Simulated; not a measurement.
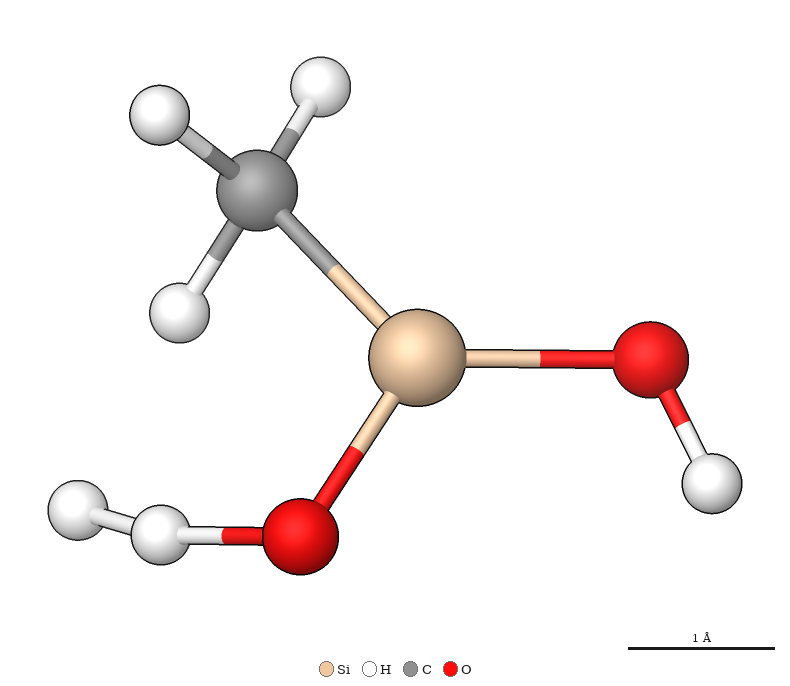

The picture shows the input geometry.

The calculation was set up as follows.

```yaml
crystal:
  periodic: [false, false, false]
  atoms:
    - {symbol: Si, position_ang: [-0.086399, -0.207129, 0.785652]}
    - {symbol: H, position_ang: [-1.069521, -0.137075, -1.783728]}
    - {symbol: C, position_ang: [0.711589, 0.938853, -0.363426]}
    - {symbol: H, position_ang: [0.182163, 0.459064, -1.133209]}
    - {symbol: O, position_ang: [0.742849, -1.151724, 1.797638]}
    - {symbol: O, position_ang: [-1.487829, -0.550541, 0.266817]}
    - {symbol: H, position_ang: [1.804666, 0.988898, -0.380827]}
    - {symbol: H, position_ang: [0.287348, 1.942897, -0.292223]}
    - {symbol: H, position_ang: [0.278489, -1.956142, 2.065940]}
    - {symbol: H, position_ang: [-1.363355, -0.327101, -0.962633]}
basis:
  gaussian: {orbitals: def2-TZVP}
hamiltonian: {xc: pbe0, dispersion: d4}
relax: {f_tol: 0.005, max_steps: 200}
```

Command:

```sh
dft run in.yaml --threads 4 --pin off --events-out ev --progress --plain --max-ram 9574MiB
```

Output (its end):

```
1014 factors; their error is unknown
mean field -13101.25947869 eV, -481.4624054894 hartree, gradient 4.8e-5 eV, S^2 0.000000; 1 other end points of the search recorded, 0 dependent functions left out
the calculation of the forces begins
reference -13101.25951097 eV, -481.4624066756 hartree; 21, 21 occupied and 145, 145 virtual orbitals, 1014 factors
Total energy: -13101.39911369 eV, -481.4675369808 hartree
Atom 0 at     0.020606    -0.483083     0.708009 Å, force     0.002399     0.002877     0.000274 eV/Å
Atom 1 at    -2.171726    -0.035497    -2.559042 Å, force     0.000531    -0.000280     0.000104 eV/Å
Atom 2 at     0.889841     0.869882    -0.186962 Å, force     0.001458    -0.000064    -0.000213 eV/Å
Atom 3 at     0.384614     1.079186    -1.128915 Å, force     0.000539     0.000409     0.000421 eV/Å
Atom 4 at     0.822891    -0.727028     2.098593 Å, force    -0.003793    -0.002158    -0.002319 eV/Å
Atom 5 at    -1.210650    -1.251196     0.270332 Å, force    -0.001426    -0.001651     0.000594 eV/Å
Atom 6 at     1.925932     0.583667    -0.382584 Å, force    -0.001398     0.000426     0.000264 eV/Å
Atom 7 at     0.910023     1.773002     0.427416 Å, force    -0.000203    -0.000671    -0.000416 eV/Å
Atom 8 at     0.466632    -1.417028     2.666099 Å, force     0.002263     0.000814     0.001469 eV/Å
Atom 9 at    -2.038164    -0.391904    -1.912945 Å, force    -0.000370     0.000297    -0.000177 eV/Å
Dipole moment:     0.608671     0.340785     0.270073 e Å
```

The PBE0-D4/def2-TZVP run behind this (10 atoms in its input) needed 69 s on 4 threads of Arm Neoverse V2. The host was shared with other jobs. The program was a development build.
